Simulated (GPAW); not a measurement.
# Polarising alpha-Al2Se3 ferroelectric layer monolayer with a field along the normal

The dipole of the cell at several fields, atoms fixed. What does the strongest field give, and what length does the slope stand for?

Set-up. GPAW 26.7.0, plane waves (400 eV), PAW setups, PBE, 9×9 mesh, a dipole layer in the vacuum; geometry relaxed without an applied field with GPAW. The cell's area is 12.44 Å², and e/ε0 = 180.95 V Å.

The runs, one held back:

| field (V/Å) | dipole (e Å) |
| --- | --- |
| −0.2 | −0.2306 |
| −0.1 | −0.1756 |
| −0.05 | −0.1482 |
| 0.05 | −0.0932 |
| 0.1 | −0.0656 |
| 0.2 | −0.0106 |
| 0.3 | ? |

Q: What is the dipole at 0.3 V/Å?

Worked answer. A line through the 6 points has the slope α = 0.550 e Å per V/Å and the intercept p₀ = −0.1206 e Å (r.m.s. residual 4.7e−05). At 0.3 V/Å it gives p = −0.1206 + 0.550 × 0.3 = 0.0444 e Å; the run gives 0.0446 e Å, so the response stays linear to 0.2 % of the induced part. Dividing by ε0 and the area: α/(ε0 A) = 0.550 × 180.95 / 12.44 = 8.00 Å, against 6.27 Å between the outer nuclei. For a gapped layer this length is t(1 − 1/ε), so it fixes ε only once a thickness t is chosen.

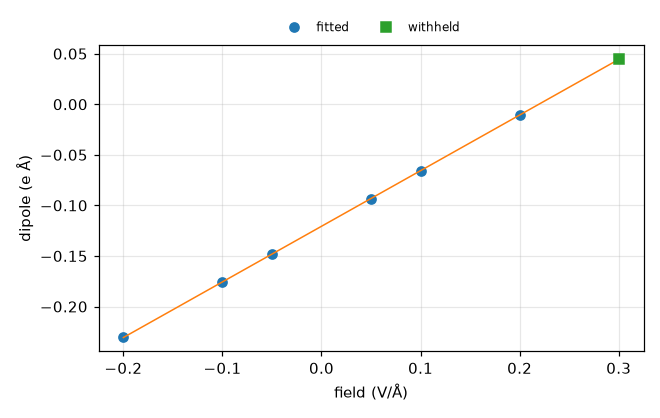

The line and the withheld run.

Caveats: This is the electronic response alone; ions that move would add to it in polar layers. No run was spin-polarised, so magnetic states weren't tested. Layers with unlike faces were relaxed with their cell in a fully periodic cell without the dipole layer, so their atoms felt a small spurious field.

Measured cost of this study's runs, whether or not they are used above (GPAW, PBE, Al2Se3, 5 atoms, k-mesh 9×9), all on 1 thread of Intel Xeon Platinum 8488C (Sapphire Rapids), shared host:

| run | cutoff | runs | wall time |
| --- | --- | --- | --- |
| relaxation | 600 eV | 1 | 7.8 min |
| whole script | 400 eV | 8 | 23 to 59 s each |
